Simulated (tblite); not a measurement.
Geometry relaxation of C5H8Si

C5H8Si, SMILES [SiH3]C1=CC=CC1, computed with GFN2-xTB geometry optimisation, gas phase (tblite 0.8.0).

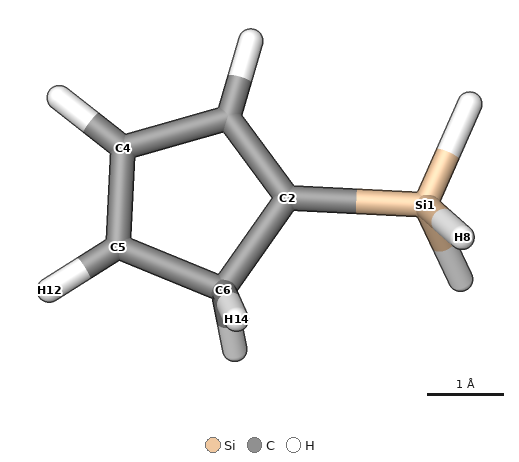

Fig. 1: The input geometry (stick view, seen at a tilt; atoms are numbered from 1 in the order of the input). Bond lengths as drawn: C–C 1.33 to 1.51 Å, C–H 1.08 to 1.10 Å, C–Si 1.82 Å and H–Si 1.48 to 1.49 Å.

The input:
```
{"job": {"xc": "GFN2-xTB", "basis": "xTB", "kind": "relax"}, "charge": 0, "multiplicity": 1}
Si     2.190200     0.093900     0.039800
C      0.370600     0.153100     0.039000
C     -0.432000     1.159900     0.380400
C     -1.812700     0.754300     0.225300
C     -1.849400    -0.527700    -0.175500
C     -0.454100    -1.048200    -0.349400
H      2.748700     1.403900     0.466600
H      2.674800    -0.955300     0.966300
H      2.684800    -0.215300    -1.321700
H     -0.157800     2.152600     0.707000
H     -2.666600     1.376500     0.434700
H     -2.745700    -1.103100    -0.373500
H     -0.276200    -1.342600    -1.375900
H     -0.275300    -1.902400     0.314800
```

The first line tells a small driver script what to run in tblite; the rest is the geometry in Å.

Machine: 1 CPU thread, shared host.

Command:
```bash
OMP_NUM_THREADS=1 python <driver script> task.json out
```

Log:
```
step      E/eV     max force
  0    -448.03417    1.602
  1    -448.08218    0.626
  2    -448.09472    0.340
  3    -448.09871    0.141
  4    -448.10137    0.121
  5    -448.10294    0.101
  6    -448.10347    0.073
  7    -448.10395    0.070
  8    -448.10447    0.060
  9    -448.10476    0.050
 10    -448.10499    0.036
 11    -448.10499    0.036
 12    -448.10509    0.030
 13    -448.10527    0.026
 14    -448.10531    0.021
 15    -448.10537    0.030
 16    -448.10546    0.026
 17    -448.10550    0.024
 18    -448.10554    0.018
 19    -448.10557    0.020
 20    -448.10560    0.012
 21    -448.10561    0.010
 22    -448.10563    0.008
 23    -448.10563    0.011
 24    -448.10564    0.010
 25    -448.10565    0.008
 26    -448.10566    0.008
 27    -448.10567    0.013
 28    -448.10568    0.017
 29    -448.10570    0.015
 30    -448.10571    0.009
 31    -448.10573    0.009
 32    -448.10574    0.010
 33    -448.10575    0.009
 34    -448.10576    0.004
```

Trajectory as extended XYZ (Å, eV, eV/Å), 12 frames, from step=0 to step=34:
```
14
Properties=species:S:1:pos:R:3:forces:R:3 step=0 energy=-448.03417
Si    2.1902    0.0939    0.0398    1.5920   0.1690   0.0510
C     0.3706    0.1531    0.0390   -0.1560  -0.7520  -0.1330
C    -0.4320    1.1599    0.3804   -0.9150   0.6260   0.0720
C    -1.8127    0.7543    0.2253   -0.0380  -0.2700   0.0940
C    -1.8494   -0.5277   -0.1755   -0.2670   0.0550  -0.0990
C    -0.4541   -1.0482   -0.3494   -0.5740   0.5000   0.4920
H     2.7487    1.4039    0.4666   -0.1570  -0.3320  -0.1070
H     2.6748   -0.9553    0.9663   -0.0820   0.1380  -0.1500
H     2.6848   -0.2153   -1.3217   -0.0700   0.0220   0.2010
H    -0.1578    2.1526    0.7070    0.1100  -0.1870  -0.0610
H    -2.6666    1.3765    0.4347    0.0700   0.0230  -0.0200
H    -2.7457   -1.1031   -0.3735    0.2800   0.0480   0.0300
H    -0.2762   -1.3426   -1.3759    0.1230  -0.1660  -0.1520
H    -0.2753   -1.9024    0.3148    0.0860   0.1260  -0.2160
14
Properties=species:S:1:pos:R:3:forces:R:3 step=3 energy=-448.09871
Si    2.2338    0.0985    0.0410   -0.0580  -0.0230  -0.0080
C     0.3707    0.1456    0.0426    0.0650   0.0080   0.0530
C    -0.4501    1.1637    0.3762    0.0450  -0.0480  -0.0340
C    -1.8216    0.7490    0.2310   -0.0390   0.0780   0.0710
C    -1.8600   -0.5245   -0.1785   -0.0900  -0.0450  -0.0350
C    -0.4733   -1.0377   -0.3421    0.0440   0.0940  -0.0030
H     2.7454    1.3956    0.4639    0.0660   0.0780   0.0250
H     2.6741   -0.9520    0.9621    0.0660  -0.0320   0.0120
H     2.6848   -0.2152   -1.3165    0.0740  -0.0210  -0.0340
H    -0.1533    2.1470    0.7047    0.0090  -0.0950  -0.0480
H    -2.6657    1.3784    0.4340   -0.1020   0.0940   0.0240
H    -2.7394   -1.1053   -0.3737   -0.0630  -0.1180  -0.0340
H    -0.2734   -1.3471   -1.3723   -0.0070  -0.0200   0.0900
H    -0.2727   -1.8964    0.3052   -0.0110   0.0490  -0.0790
14
Properties=species:S:1:pos:R:3:forces:R:3 step=6 energy=-448.10347
Si    2.2375    0.0984    0.0409   -0.0100   0.0140   0.0050
C     0.3742    0.1452    0.0469   -0.0700  -0.0010  -0.0190
C    -0.4512    1.1604    0.3736   -0.0450  -0.0070   0.0290
C    -1.8278    0.7510    0.2360   -0.0060  -0.0220  -0.0290
C    -1.8675   -0.5232   -0.1802    0.0020   0.0260   0.0150
C    -0.4749   -1.0303   -0.3412   -0.0280  -0.0240   0.0010
H     2.7505    1.3997    0.4652    0.0330  -0.0010  -0.0010
H     2.6802   -0.9540    0.9621    0.0510  -0.0020  -0.0100
H     2.6916   -0.2170   -1.3180    0.0500  -0.0060   0.0090
H    -0.1511    2.1397    0.7006    0.0170   0.0260  -0.0040
H    -2.6725    1.3861    0.4360    0.0040   0.0230   0.0170
H    -2.7429   -1.1156   -0.3767    0.0250  -0.0200  -0.0070
H    -0.2733   -1.3492   -1.3652   -0.0010   0.0090  -0.0310
H    -0.2734   -1.8917    0.2979   -0.0220  -0.0150   0.0270
14
Properties=species:S:1:pos:R:3:forces:R:3 step=9 energy=-448.10476
Si    2.2358    0.0998    0.0413    0.0010  -0.0030  -0.0010
C     0.3692    0.1448    0.0462    0.0410   0.0130   0.0100
C    -0.4557    1.1598    0.3764    0.0150   0.0070  -0.0140
C    -1.8322    0.7520    0.2352   -0.0050  -0.0190   0.0030
C    -1.8706   -0.5228   -0.1800   -0.0050   0.0070  -0.0010
C    -0.4784   -1.0310   -0.3414   -0.0100  -0.0110  -0.0130
H     2.7565    1.4006    0.4653    0.0010  -0.0340  -0.0120
H     2.6890   -0.9543    0.9601    0.0150   0.0340  -0.0320
H     2.7005   -0.2182   -1.3165    0.0140   0.0100   0.0470
H    -0.1490    2.1398    0.6985   -0.0180  -0.0010   0.0000
H    -2.6739    1.3910    0.4386    0.0020  -0.0090   0.0010
H    -2.7410   -1.1214   -0.3786   -0.0050   0.0030  -0.0020
H    -0.2740   -1.3485   -1.3665   -0.0200   0.0090   0.0050
H    -0.2770   -1.8922    0.2990   -0.0250  -0.0050   0.0090
14
Properties=species:S:1:pos:R:3:forces:R:3 step=12 energy=-448.10509
Si    2.2356    0.1000    0.0414    0.0000  -0.0010   0.0000
C     0.3691    0.1450    0.0463    0.0140  -0.0040   0.0050
C    -0.4562    1.1598    0.3764    0.0110  -0.0010  -0.0170
C    -1.8332    0.7518    0.2353    0.0130  -0.0110   0.0060
C    -1.8714   -0.5228   -0.1801    0.0030   0.0060  -0.0020
C    -0.4794   -1.0313   -0.3416    0.0070   0.0060   0.0040
H     2.7580    1.3995    0.4649    0.0010  -0.0180  -0.0060
H     2.6916   -0.9530    0.9584    0.0140   0.0200  -0.0170
H     2.7032   -0.2180   -1.3143    0.0130   0.0070   0.0260
H    -0.1493    2.1399    0.6980   -0.0210  -0.0010   0.0010
H    -2.6741    1.3916    0.4392   -0.0010  -0.0120   0.0000
H    -2.7407   -1.1225   -0.3790   -0.0140   0.0050  -0.0010
H    -0.2751   -1.3480   -1.3667   -0.0180   0.0040   0.0040
H    -0.2789   -1.8924    0.2996   -0.0230   0.0010   0.0000
14
Properties=species:S:1:pos:R:3:forces:R:3 step=15 energy=-448.10537
Si    2.2358    0.1000    0.0415   -0.0010   0.0000   0.0000
C     0.3701    0.1445    0.0466   -0.0080  -0.0030  -0.0040
C    -0.4553    1.1597    0.3748   -0.0080  -0.0010   0.0060
C    -1.8322    0.7514    0.2359    0.0050  -0.0250  -0.0140
C    -1.8714   -0.5230   -0.1805    0.0050   0.0280   0.0110
C    -0.4793   -1.0311   -0.3413   -0.0060  -0.0060  -0.0010
H     2.7584    1.3979    0.4643    0.0080   0.0100   0.0030
H     2.6940   -0.9511    0.9568    0.0190  -0.0040   0.0050
H     2.7055   -0.2174   -1.3118    0.0180   0.0000  -0.0060
H    -0.1518    2.1401    0.6981   -0.0030   0.0050  -0.0020
H    -2.6737    1.3898    0.4393   -0.0070   0.0040   0.0050
H    -2.7417   -1.1213   -0.3790   -0.0080   0.0000  -0.0010
H    -0.2773   -1.3476   -1.3666   -0.0040  -0.0020  -0.0050
H    -0.2819   -1.8926    0.2997   -0.0090  -0.0070   0.0030
14
Properties=species:S:1:pos:R:3:forces:R:3 step=18 energy=-448.10554
Si    2.2362    0.1002    0.0416    0.0080  -0.0010   0.0000
C     0.3695    0.1437    0.0464    0.0090  -0.0030   0.0010
C    -0.4555    1.1596    0.3746    0.0020  -0.0030   0.0030
C    -1.8320    0.7510    0.2352   -0.0110   0.0130   0.0070
C    -1.8718   -0.5226   -0.1803   -0.0110  -0.0080  -0.0050
C    -0.4807   -1.0320   -0.3413    0.0030   0.0040   0.0000
H     2.7602    1.3984    0.4643   -0.0030   0.0010   0.0000
H     2.6996   -0.9502    0.9562    0.0060   0.0030   0.0000
H     2.7110   -0.2168   -1.3107    0.0050   0.0030   0.0020
H    -0.1544    2.1410    0.6977    0.0070  -0.0080  -0.0060
H    -2.6738    1.3885    0.4401   -0.0090   0.0120   0.0030
H    -2.7430   -1.1195   -0.3790   -0.0090  -0.0060  -0.0020
H    -0.2799   -1.3477   -1.3672    0.0020  -0.0070   0.0020
H    -0.2861   -1.8939    0.3003    0.0020  -0.0010  -0.0060
14
Properties=species:S:1:pos:R:3:forces:R:3 step=21 energy=-448.10561
Si    2.2373    0.1002    0.0416    0.0000   0.0030   0.0010
C     0.3699    0.1432    0.0464   -0.0060  -0.0020   0.0010
C    -0.4557    1.1589    0.3749   -0.0030  -0.0030  -0.0040
C    -1.8330    0.7515    0.2355    0.0000  -0.0030   0.0040
C    -1.8730   -0.5224   -0.1805   -0.0010   0.0010  -0.0010
C    -0.4812   -1.0321   -0.3414   -0.0100  -0.0010  -0.0010
H     2.7606    1.3989    0.4644   -0.0060  -0.0030  -0.0010
H     2.7024   -0.9497    0.9562    0.0020   0.0050  -0.0010
H     2.7138   -0.2163   -1.3104    0.0010   0.0030   0.0040
H    -0.1543    2.1405    0.6969    0.0080  -0.0050  -0.0010
H    -2.6749    1.3896    0.4408    0.0090   0.0000  -0.0010
H    -2.7446   -1.1197   -0.3792    0.0050   0.0030   0.0010
H    -0.2806   -1.3486   -1.3672    0.0010  -0.0020   0.0040
H    -0.2874   -1.8946    0.2998    0.0010   0.0030  -0.0040
14
Properties=species:S:1:pos:R:3:forces:R:3 step=24 energy=-448.10564
Si    2.2373    0.1004    0.0417   -0.0100  -0.0010   0.0000
C     0.3695    0.1426    0.0465   -0.0010  -0.0030  -0.0030
C    -0.4559    1.1584    0.3746    0.0040   0.0000   0.0010
C    -1.8333    0.7514    0.2360    0.0050  -0.0010  -0.0030
C    -1.8737   -0.5222   -0.1807    0.0020   0.0020   0.0020
C    -0.4822   -1.0322   -0.3415    0.0050  -0.0030   0.0000
H     2.7600    1.3990    0.4644   -0.0040   0.0040   0.0020
H     2.7039   -0.9488    0.9561    0.0010   0.0020   0.0020
H     2.7151   -0.2156   -1.3097    0.0000   0.0020   0.0000
H    -0.1533    2.1396    0.6963    0.0040   0.0000   0.0010
H    -2.6744    1.3902    0.4410    0.0010   0.0020   0.0010
H    -2.7449   -1.1195   -0.3793   -0.0040  -0.0010  -0.0010
H    -0.2808   -1.3492   -1.3668   -0.0020   0.0000  -0.0040
H    -0.2879   -1.8946    0.2992   -0.0020  -0.0030   0.0040
14
Properties=species:S:1:pos:R:3:forces:R:3 step=27 energy=-448.10567
Si    2.2362    0.1006    0.0418    0.0130   0.0020   0.0000
C     0.3689    0.1414    0.0461    0.0060   0.0010  -0.0010
C    -0.4555    1.1578    0.3745    0.0040  -0.0020   0.0000
C    -1.8329    0.7515    0.2361   -0.0010   0.0050  -0.0020
C    -1.8741   -0.5221   -0.1807   -0.0010  -0.0050  -0.0010
C    -0.4830   -1.0329   -0.3418    0.0010  -0.0030   0.0000
H     2.7583    1.3997    0.4647   -0.0080   0.0010   0.0010
H     2.7056   -0.9474    0.9561   -0.0030   0.0010   0.0020
H     2.7166   -0.2144   -1.3090   -0.0030   0.0020  -0.0010
H    -0.1514    2.1386    0.6958    0.0010   0.0020   0.0020
H    -2.6734    1.3910    0.4414    0.0000   0.0000   0.0010
H    -2.7457   -1.1191   -0.3794   -0.0010   0.0030   0.0010
H    -0.2815   -1.3499   -1.3671   -0.0030  -0.0010  -0.0030
H    -0.2889   -1.8952    0.2992   -0.0030  -0.0040   0.0030
14
Properties=species:S:1:pos:R:3:forces:R:3 step=30 energy=-448.10571
Si    2.2364    0.1010    0.0419    0.0070   0.0000   0.0000
C     0.3692    0.1396    0.0452    0.0020  -0.0020   0.0030
C    -0.4542    1.1567    0.3744   -0.0010  -0.0010  -0.0050
C    -1.8322    0.7518    0.2358    0.0030  -0.0040   0.0020
C    -1.8746   -0.5222   -0.1805    0.0020   0.0060  -0.0010
C    -0.4837   -1.0344   -0.3422   -0.0040   0.0040   0.0010
H     2.7543    1.4013    0.4652   -0.0040   0.0070   0.0020
H     2.7072   -0.9455    0.9567   -0.0010  -0.0040   0.0040
H     2.7178   -0.2124   -1.3085    0.0000  -0.0010  -0.0060
H    -0.1484    2.1373    0.6955   -0.0040  -0.0050   0.0000
H    -2.6719    1.3923    0.4421    0.0030  -0.0050  -0.0030
H    -2.7470   -1.1181   -0.3795    0.0040   0.0050   0.0030
H    -0.2830   -1.3511   -1.3680   -0.0040  -0.0030   0.0070
H    -0.2906   -1.8967    0.2996   -0.0020   0.0030  -0.0070
14
Properties=species:S:1:pos:R:3:forces:R:3 step=34 energy=-448.10576
Si    2.2374    0.1014    0.0420   -0.0040  -0.0010   0.0000
C     0.3699    0.1374    0.0446    0.0000   0.0000   0.0010
C    -0.4526    1.1552    0.3736    0.0010   0.0000   0.0020
C    -1.8309    0.7519    0.2359    0.0010   0.0010   0.0010
C    -1.8749   -0.5216   -0.1807    0.0010   0.0000   0.0000
C    -0.4847   -1.0355   -0.3424    0.0020   0.0000  -0.0010
H     2.7494    1.4041    0.4662    0.0000   0.0010   0.0000
H     2.7089   -0.9439    0.9581    0.0000   0.0000   0.0000
H     2.7193   -0.2104   -1.3088    0.0010   0.0000   0.0000
H    -0.1460    2.1352    0.6952   -0.0010   0.0010   0.0000
H    -2.6700    1.3930    0.4423   -0.0010   0.0010  -0.0010
H    -2.7481   -1.1163   -0.3792   -0.0010   0.0000   0.0010
H    -0.2855   -1.3530   -1.3680    0.0000  -0.0020   0.0000
H    -0.2929   -1.8981    0.2991    0.0000  -0.0010  -0.0010
```

Key numbers:

```json
{"quantity": "outcome", "value": "converged"}
{"quantity": "total energy", "value": "−448.1058 eV"}
{"quantity": "peak memory", "value": "0.2 GiB"}
```

Timing: the GFN2-xTB geometry optimisation behind this (14 atoms in its input) needed 0.14 s (wall time) on one thread of Intel Xeon 6975P-C. The machine was shared with other jobs, which can slow a run.
